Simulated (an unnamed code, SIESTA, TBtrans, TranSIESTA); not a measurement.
# Green-function transport: Re chain with one bond drawn out by 2.0 Å, part 3 of 4

A study of how the conductance of Re chain with one bond drawn out by 2.0 Å changes with the level of theory. The current runs along the third cell vector; the first and last atoms are layers of the leads.

SIESTA 5.4.2, TranSIESTA 5.4.2, TBtrans 5.4.2 and the unnamed code; PBE, numerical atomic orbitals (DZP), PseudoDojo norm-conserving files converted to PSML; other levels are named step by step (the session's first sound run).

So far, transmission at the Fermi level: step 4 (T(E) at 0 V, case PBE, DZP) 0.482; step 5 (unnamed code, PBE, case plane waves) 0.540. Also open channels of the lead: step 4 6.00.

## Step 7: T(E) at 0 V, case basis TZP, energy shift 0.002 Ry

This step: PBE, numerical atomic orbitals (TZP), PseudoDojo norm-conserving files converted to PSML; open system by non-equilibrium Green functions (TBtrans 5.4.2).

The input, TBT.fdf:

```
TS.Voltage 0 eV
%block TBT.k
  1 0 0 0.0
  0 1 0 0.0
  0 0 1 0.0
%endblock TBT.k
%block TBT.Contour.line
  from -2.0125 eV to 2.0125 eV
  delta 0.025 eV
  method mid-rule
%endblock TBT.Contour.line
TBT.T.Bulk true
TBT.DOS.Gf true
TBT.T.Eig 3
TBT.Elecs.Eta 0.0001 eV
TBT.DOS.A true
TBT.Current.Orb true
%include DEV.fdf
```

The run is started by

```sh
> OMP_NUM_THREADS=1 mpirun -n 2 tbtrans TBT.fdf > long.tbt0.out
```

Log:

```text
[set-up: chosen lines alone; mixer, timer, moment and ruler lines and repeats of a warning are left out throughout]
                           *  WELCOME TO TBtrans  *
reinit: Reading from file TBT.fdf
reinit: System Label: DEV
tbt: Number of transport k-points = 1
tbt: Electronic temperature (reference)             =  300.0000 K
tbt: No applied bias
tbt:           >> Electrodes <<
tbt: >> Left
tbt:   Chemical shift                               =    0.000000 eV
tbt:   Electronic temperature                       =  300.000000 K
[...]
tbt:   Chemical shift                               =    0.000000 eV
tbt:   Electronic temperature                       =  300.000000 K
tbt:   Electrode self-energy imaginary Eta          =  0.1000E-03 eV
ts:              >> TBtrans contour <<
 Left principal cell is perfect!
 Right principal cell is perfect!
Region (4): [A]-device
  [ 5 -- 8 ]
  [ 1 -- 4 ]
  [ 5 -- 7 ]
  [ 9 -- 12 ]
  [ 6 -- 8 ]
Region (3): [TRI] device region
tbt: Estimated file size of DEV.TBT.nc: 4.642 MB
[...]
Currents (ensure entire Fermi function window):
Left -> Right, V [V] / I [A]:  0.00000     V /  0.00000     A
Left -> Right, V [V] / P [W]:  0.00000     V /  0.00000     W
```

One spin. The transmission by energy, zero at the Fermi level:

```
energy (eV)  transmission
    -2.0000         0.136
    -1.7500         0.181
    -1.5000         0.232
    -1.2500         0.287
    -1.0000         0.342
    -0.7500         0.391
    -0.5000         0.435
    -0.2500         0.475
     0.0000         0.512
     0.2500         0.548
     0.5000         0.584
     0.7500         0.621
     1.0000         0.662
     1.2500         0.703
     1.5000         0.740
     1.7500         0.756
     2.0000         0.789
```

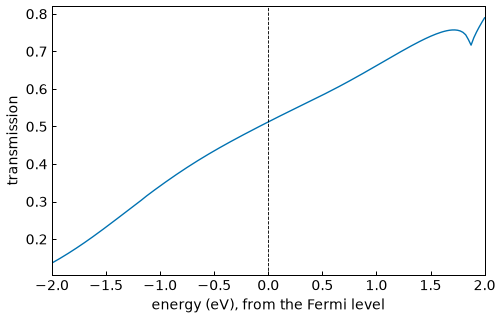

Transmission against energy.

The conductance is 0.512 G0, 6.2 % over that of the case PBE, DZP. The largest eigenchannels at the Fermi level pass 0.48, 0.012 and 0.012.

## Step 8: Self-consistent junction, 0 V, case basis SZP

This step: PBE, numerical atomic orbitals (SZP), PseudoDojo norm-conserving files converted to PSML; open system by non-equilibrium Green functions (TranSIESTA 5.4.2).

Changed here: basis SZP. A smaller basis is cheaper as a rule and a larger one more complete; the conductance shows what that is worth. The electrode was run again at this level first.

The input, DEV.fdf:

```
SystemLabel DEV
NumberOfAtoms 12
NumberOfSpecies 1
%block ChemicalSpeciesLabel
  1 75 Re
%endblock ChemicalSpeciesLabel
LatticeConstant 1.0 Ang
%block LatticeVectors
  9.000000 0.000000 0.000000
  0.000000 9.000000 0.000000
  0.000000 0.000000 29.000000
%endblock LatticeVectors
AtomicCoordinatesFormat Ang
%block AtomicCoordinatesAndAtomicSpecies
  4.500000 4.500000 1.125000 1
  4.500000 4.500000 3.375000 1
  4.500000 4.500000 5.625000 1
  4.500000 4.500000 7.875000 1
  4.500000 4.500000 10.125000 1
  4.500000 4.500000 12.375000 1
  4.500000 4.500000 16.625000 1
  4.500000 4.500000 18.875000 1
  4.500000 4.500000 21.125000 1
  4.500000 4.500000 23.375000 1
  4.500000 4.500000 25.625000 1
  4.500000 4.500000 27.875000 1
%endblock AtomicCoordinatesAndAtomicSpecies
XC.Functional GGA
XC.Authors PBE
PAO.BasisSize SZP
PAO.EnergyShift 0.01 Ry
PAO.SplitNorm 0.15
Mesh.Cutoff 300 Ry
ElectronicTemperature 300 K
Spin non-polarized
MaxSCFIterations 200
SCF.MustConverge true
SCF.DM.Tolerance 0.002
SCF.H.Tolerance 0.03 eV
TS.SCF.DM.Tolerance 0.0001
TS.SCF.H.Tolerance 2.205e-04 Ry
SCF.Mixer.Method Pulay
SCF.Mixer.Weight 0.1
SCF.Mixer.History 10
WriteMullikenPop 1
%block kgrid.MonkhorstPack
  1 0 0 0.0
  0 1 0 0.0
  0 0 6 0.0
%endblock kgrid.MonkhorstPack
%block TS.Elecs
  Left
  Right
%endblock TS.Elecs
%block TS.Elec.Left
  HS ELEC.TSHS
  DM-init bulk
  chemical-potential Left
  semi-inf-direction -A3
  electrode-position 1
  bulk true
  Eta 0.0001 eV
  Out-of-core true
  tbt.Out-of-core false
%endblock TS.Elec.Left
%block TS.Elec.Right
  HS ELEC.TSHS
  DM-init bulk
  chemical-potential Right
  semi-inf-direction +A3
  electrode-position end -1
  bulk true
  Eta 0.0001 eV
  Out-of-core true
  tbt.Out-of-core false
%endblock TS.Elec.Right
%block TS.ChemPots
  Left
  Right
%endblock TS.ChemPots
%block TS.ChemPot.Left
  mu V/2
  contour.eq
    begin
      C-Left
      T-Left
    end
%endblock TS.ChemPot.Left
%block TS.Contour.C-Left
  part circle
  from -110.0 eV + V/2 to -10 kT + V/2
  points 40
  method g-legendre
%endblock TS.Contour.C-Left
%block TS.Contour.T-Left
  part tail
  from prev to inf
  points 10
  method g-fermi
%endblock TS.Contour.T-Left
%block TS.ChemPot.Right
  mu -V/2
  contour.eq
    begin
      C-Right
      T-Right
    end
%endblock TS.ChemPot.Right
%block TS.Contour.C-Right
  part circle
  from -110.0 eV - V/2 to -10 kT - V/2
  points 40
  method g-legendre
%endblock TS.Contour.C-Right
%block TS.Contour.T-Right
  part tail
  from prev to inf
  points 10
  method g-fermi
%endblock TS.Contour.T-Right
TS.Elecs.Neglect.Principal true
TS.Contours.Eq.Pole 2.5 eV
%block TS.Contours.nEq
  neq
%endblock TS.Contours.nEq
%block TS.Contour.nEq.neq
  part line
  from -|V|/2 - 5 kT to |V|/2 + 5 kT
  delta 0.02 eV
  method mid-rule
%endblock TS.Contour.nEq.neq
SaveElectrostaticPotential true
DM.UseSaveDM true
SolutionMethod transiesta
TS.Voltage 0 eV
TS.SCF.dQ.Converge false
TS.Contours.nEq.Eta 0.005 eV
```

The run is started by

```sh
> OMP_NUM_THREADS=1 mpirun -n 2 siesta DEV.fdf > szp.scf0.out
```

Log:

```text
[...]
initatomlists: Number of atoms, orbitals, and projectors:     12   156   384
siesta: k-grid: Number of k-points = 4
ts: Voltage                                         =    0.0000 Volts
Attempting to read DM, EDM from TSDE file... Failed...
Attempting to read DM from file... Failed...
InitMesh: MESH = 96 x 96 x 320 = 2949120
[...]
iscf     Eharris(eV)        E_KS(eV)     FreeEng(eV)     dDmax    Ef(eV) dHmax(eV)
[...]
ts-scf:   13   -34367.507315   -34367.456491   -34367.456491  0.000443 -2.868897  0.001602
[...]
ts-q:    58.931    58.939     1.044    58.939     1.044 -0.417E-01
ts-scf:   16   -34367.454586   -34367.453746   -34367.453746  0.000014 -2.868897  0.000114
[...]
SCF Convergence by DM+H criterion
max |DM_out - DM_in|         :     0.0000141404
max |H_out - H_in|      (eV) :     0.0001142469
     Q(TS) - Q(dev)          :    -0.0417104594
SCF cycle converged after 16 iterations
Total charge                  [Q]  :    179.95829
Excess charge                [dQ]  : -4.17105E-02
siesta:         Total =  -28241.422909
siesta:         Fermi =      -2.868897
dhscf: Vacuum level (max, mean) =   -0.043948   -0.187427 eV
Job completed
```

The open region is not held to a fixed charge; it ends 0.042 electron under neutrality, which can shift levels. The largest force on an atom between the electrode layers and over 3 Å from them is 4.1 eV/Å, so this geometry lies far from its minimum at this level.

## Step 9: Transmission at zero bias, case basis SZP

This step: PBE, numerical atomic orbitals (SZP), PseudoDojo norm-conserving files converted to PSML; open system by non-equilibrium Green functions (TBtrans 5.4.2).

TBT.fdf is that of step 7.

The run is started by

```sh
> OMP_NUM_THREADS=1 mpirun -n 2 tbtrans TBT.fdf > szp.tbt0.out
```

Log:

```text
[set-up: chosen lines alone; mixer, timer, moment and ruler lines and repeats of a warning are left out throughout]
                           *  WELCOME TO TBtrans  *
reinit: Reading from file TBT.fdf
reinit: System Label: DEV
tbt: Number of transport k-points = 1
tbt: Electronic temperature (reference)             =  300.0000 K
tbt: No applied bias
tbt:           >> Electrodes <<
tbt: >> Left
tbt:   Chemical shift                               =    0.000000 eV
tbt:   Electronic temperature                       =  300.000000 K
[...]
tbt:   Chemical shift                               =    0.000000 eV
tbt:   Electronic temperature                       =  300.000000 K
tbt:   Electrode self-energy imaginary Eta          =  0.1000E-03 eV
ts:              >> TBtrans contour <<
 Left principal cell is perfect!
 Right principal cell is perfect!
Region (4): [A]-device
  [ 5 -- 8 ]
  [ 1 -- 4 ]
  [ 5 -- 6 ]
  [ 9 -- 12 ]
  [ 7 -- 8 ]
Region (3): [TRI] device region
tbt: Estimated file size of DEV.TBT.nc: 1.276 MB
[...]
Currents (ensure entire Fermi function window):
Left -> Right, V [V] / I [A]:  0.00000     V /  0.00000     A
Left -> Right, V [V] / P [W]:  0.00000     V /  0.00000     W
```

One spin. Table of transmission by energy, zero at the Fermi level:

| energy (eV) | transmission |
| --- | --- |
| -2.0000 | 0.147 |
| -1.7500 | 0.247 |
| -1.5000 | 0.345 |
| -1.2500 | 0.424 |
| -1.0000 | 0.482 |
| -0.7500 | 0.527 |
| -0.5000 | 0.564 |
| -0.2500 | 0.596 |
| 0.0000 | 0.626 |
| 0.2500 | 0.656 |
| 0.5000 | 0.687 |
| 0.7500 | 0.717 |
| 1.0000 | 0.747 |
| 1.2500 | 0.776 |
| 1.5000 | 0.802 |
| 1.7500 | 0.820 |
| 2.0000 | 0.816 |

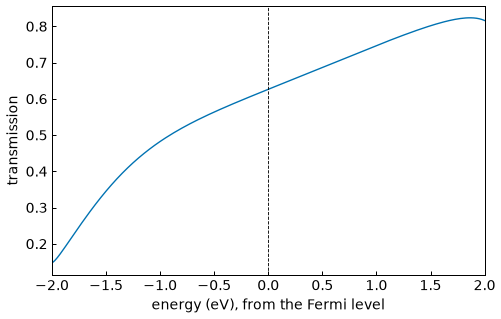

Transmission, plotted against energy.

The conductance is 0.626 G0, 30 % over that of the case PBE, DZP. At the Fermi level one eigenchannel carries it, with T = 0.62.

## Step 10: The junction at zero bias, case basis SZ

This step: PBE, numerical atomic orbitals (SZ), PseudoDojo norm-conserving files converted to PSML; open system by non-equilibrium Green functions (TranSIESTA 5.4.2).

Changed here: basis SZ. A smaller basis is cheaper as a rule and a larger one more complete; the conductance shows what that is worth. The electrode was run again at this level first.

Edit DEV.fdf of step 8 so:

```diff
@@ -29,3 +29,3 @@
 XC.Authors PBE
-PAO.BasisSize SZP
+PAO.BasisSize SZ
 PAO.EnergyShift 0.01 Ry
```

The run is started by

```sh
> OMP_NUM_THREADS=1 mpirun -n 2 siesta DEV.fdf > sz.scf0.out
```

Log:

```text
[...]
initatomlists: Number of atoms, orbitals, and projectors:     12   120   384
siesta: k-grid: Number of k-points = 4
ts: Voltage                                         =    0.0000 Volts
Attempting to read DM, EDM from TSDE file... Failed...
Attempting to read DM from file... Failed...
InitMesh: MESH = 96 x 96 x 320 = 2949120
[...]
iscf     Eharris(eV)        E_KS(eV)     FreeEng(eV)     dDmax    Ef(eV) dHmax(eV)
[...]
ts-scf:   13   -34550.826424   -34550.818256   -34550.818256  0.001808 -0.485029  0.011827
[...]
ts-q:    59.327    59.312     0.628    59.312     0.628 -0.104E+00
ts-scf:   16   -34550.817567   -34550.817633   -34550.817633  0.000018 -0.485029  0.000016
[...]
SCF Convergence by DM+H criterion
max |DM_out - DM_in|         :     0.0000181499
max |H_out - H_in|      (eV) :     0.0000158920
     Q(TS) - Q(dev)          :    -0.1040169588
SCF cycle converged after 16 iterations
Total charge                  [Q]  :    179.89598
Excess charge                [dQ]  : -1.04017E-01
siesta:         Total =  -28215.515459
siesta:         Fermi =      -0.485029
dhscf: Vacuum level (max, mean) =   -0.079101   -0.237277 eV
Job completed
```

The open region is not held to a fixed charge; it ends 0.10 electron under neutrality, which is much: levels can be shifted. The largest force on an atom between the electrode layers and over 3 Å from them is 4.4 eV/Å, so this geometry lies far from its minimum at this level.

## Step 11: Transmission at zero bias, case basis SZ

This step: PBE, numerical atomic orbitals (SZ), PseudoDojo norm-conserving files converted to PSML; open system by non-equilibrium Green functions (TBtrans 5.4.2).

TBT.fdf is that of step 9.

The run is started by

```sh
> OMP_NUM_THREADS=1 mpirun -n 2 tbtrans TBT.fdf > sz.tbt0.out
```

Log:

```text
[set-up: chosen lines alone; mixer, timer, moment and ruler lines and repeats of a warning are left out throughout]
                           *  WELCOME TO TBtrans  *
reinit: Reading from file TBT.fdf
reinit: System Label: DEV
tbt: Number of transport k-points = 1
tbt: Electronic temperature (reference)             =  300.0000 K
tbt: No applied bias
tbt:           >> Electrodes <<
tbt: >> Left
tbt:   Chemical shift                               =    0.000000 eV
tbt:   Electronic temperature                       =  300.000000 K
[...]
tbt:   Electronic temperature                       =  300.000000 K
tbt:   Electrode self-energy imaginary Eta          =  0.1000E-03 eV
ts:              >> TBtrans contour <<
 Left principal cell is perfect!
 Right principal cell is perfect!
Region (4): [A]-device
  [ 5 -- 8 ]
  [ 1 -- 4 ]
  [ 5 -- 6 ]
  [ 9 -- 12 ]
  [ 7 -- 8 ]
Region (3): [TRI] device region
tbt: Estimated file size of DEV.TBT.nc: 733.168 kB
[...]
Currents (ensure entire Fermi function window):
Left -> Right, V [V] / I [A]:  0.00000     V /  0.00000     A
Left -> Right, V [V] / P [W]:  0.00000     V /  0.00000     W
```

One spin. The transmission by energy, zero at the Fermi level:

```csv
energy (eV),transmission
-2.0000,0.103
-1.7500,0.116
-1.5000,0.128
-1.2500,0.136
-1.0000,0.140
-0.9000,0.140
-0.7500,0.140
-0.5000,0.136
-0.2500,0.131
0.0000,0.125
0.2500,0.120
0.5000,0.115
0.7500,0.112
1.0000,0.108
1.2500,0.105
1.5000,0.101
1.7500,0.0960
2.0000,0.0922
```

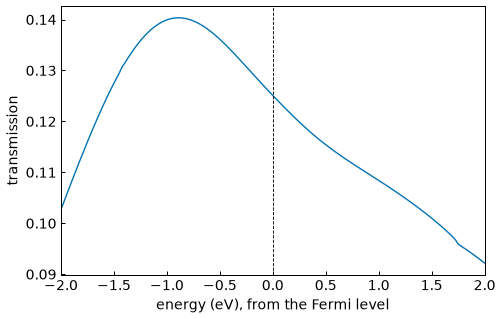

Transmission against energy.

The conductance is 0.125 G0, 0.26 times that of the case PBE, DZP. The largest eigenchannels at the Fermi level pass 0.12, 0.0022 and 0.0022. The thermopower is positive, since T(E) falls through the Fermi level.

## Step 12: The junction at zero bias, case basis TZP

This step: PBE, numerical atomic orbitals (TZP), PseudoDojo norm-conserving files converted to PSML; open system by non-equilibrium Green functions (TranSIESTA 5.4.2).

Changed here: basis TZP. A smaller basis is cheaper as a rule and a larger one more complete; the conductance shows what that is worth. The electrode was run again at this level first.

Edit DEV.fdf of step 10 so:

```diff
@@ -29,3 +29,3 @@
 XC.Authors PBE
-PAO.BasisSize SZ
+PAO.BasisSize TZP
 PAO.EnergyShift 0.01 Ry
```

The run is started by

```sh
> OMP_NUM_THREADS=1 mpirun -n 2 siesta DEV.fdf > tzp.scf0.out
```

Log:

```text
[...]
initatomlists: Number of atoms, orbitals, and projectors:     12   300   384
siesta: k-grid: Number of k-points = 4
ts: Voltage                                         =    0.0000 Volts
Attempting to read DM, EDM from TSDE file... Failed...
Attempting to read DM from file... Failed...
InitMesh: MESH = 96 x 96 x 320 = 2949120
[...]
iscf     Eharris(eV)        E_KS(eV)     FreeEng(eV)     dDmax    Ef(eV) dHmax(eV)
[...]
ts-scf:   10   -34301.318155   -34301.156410   -34301.156410  0.001956 -3.896986  0.011624
[...]
ts-q:    58.726    58.674     1.297    58.674     1.297 -0.641E-02
ts-scf:   13   -34301.055825   -34301.050446   -34301.050446  0.000061 -3.896986  0.001109
[...]
SCF Convergence by DM+H criterion
max |DM_out - DM_in|         :     0.0000609587
max |H_out - H_in|      (eV) :     0.0011088446
     Q(TS) - Q(dev)          :    -0.0064067752
SCF cycle converged after 13 iterations
Total charge                  [Q]  :    179.99359
Excess charge                [dQ]  : -6.40678E-03
siesta:         Total =  -28253.508162
siesta:         Fermi =      -3.896986
dhscf: Vacuum level (max, mean) =    0.028207   -0.065046 eV
Job completed
```

The open region is not held to a fixed charge; it ends 0.0064 electron under neutrality, which is small. The largest force on an atom between the electrode layers and over 3 Å from them is 3.7 eV/Å, so this geometry lies far from its minimum at this level.

(Continued in part 4 of 4.)

[Logs are printed without paths, hosts, clocks, repeated set-up lines and the standing remarks that a program may print on its own settings, such as how far it seeks lower states.]

[Hosts, paths, dates, database ids (printed as entryN), source tags and the programs' standing remarks are cut or masked in the printed files.]

[The hand estimate by Mott's formula is printed only where it lies within 25 % of the full integral.]
